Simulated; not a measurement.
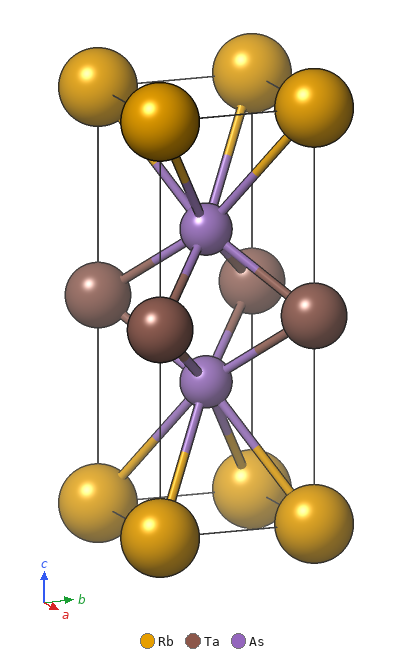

Shown here is a ball-and-stick view of the crystal, taken slightly off an axis. One conventional unit cell is framed, with atoms on its boundary repeated. Cell: a = 3.28 Å, b = 3.28 Å, c = 8.45 Å, α = 90.00°, β = 90.00°, γ = 90.00°.

Starting structure: a structure type filled with these elements by a generator (whether the compound takes this form wasn't checked). Earlier steps of the study may have refined or changed the cell and positions. The program was used for an electronic-structure calculation on it.

**Summary of the structure:**

The formula is RbTaAs2. It takes space group P4/mmm (No. 123) on a primitive tetragonal lattice. It has 4 atoms to the cell (1 Rb, 1 Ta, 2 As). Each Ta has eight As in a cubic arrangement at about 2.8 Å. Each As atom has four Rb and four Ta (about 3.5 Å to Rb, 2.8 Å to Ta) around it. Not all metal-metal contacts are counted. With all bonds counted the structure is a three-dimensional framework. Leaving out the bonds to Rb, what remains is TaAs2 layers parallel to (001).

Setup: unnamed code, DFT PBE, scalar-relativistic, plane waves, PAW; a plane-wave cutoff of 420 eV, a 14×14×6 grid in reciprocal space, Gaussian smearing of 0.1 eV, no spin polarisation.

**What is the electronic character?**

A metal: bands cross the Fermi level.

**Predict the Bader charges.**

Rb +0.67 e; Ta +1.16 e; As -0.91 e.

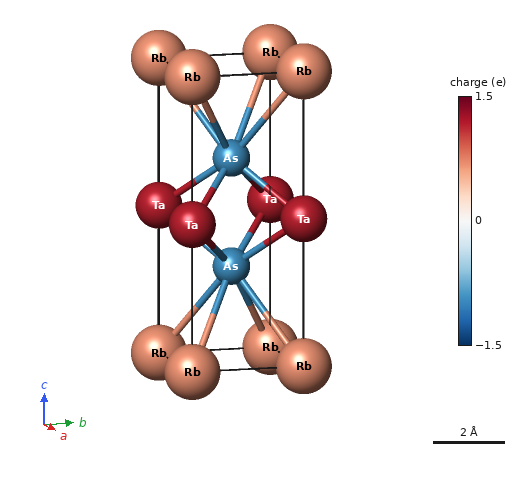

The atoms coloured by those charges. The run's cell of 4 atoms is drawn.

**Is the structure relaxed at this level of theory?**

Yes. The largest force is 0.01 eV/Å. The pressure is 0.0 GPa, close to zero.

Timing: the PBE single point behind this (4 atoms in its input) took 91 s of wall time on one thread of Arm Neoverse V1, with a peak memory of 0.72 GiB. Command: `dft run input.yaml --threads 1 --pin off --max-ram 2048MiB --backend cpu --events-out ev --progress --plain --runs-dir out`. The host was shared, and the program was a development build.
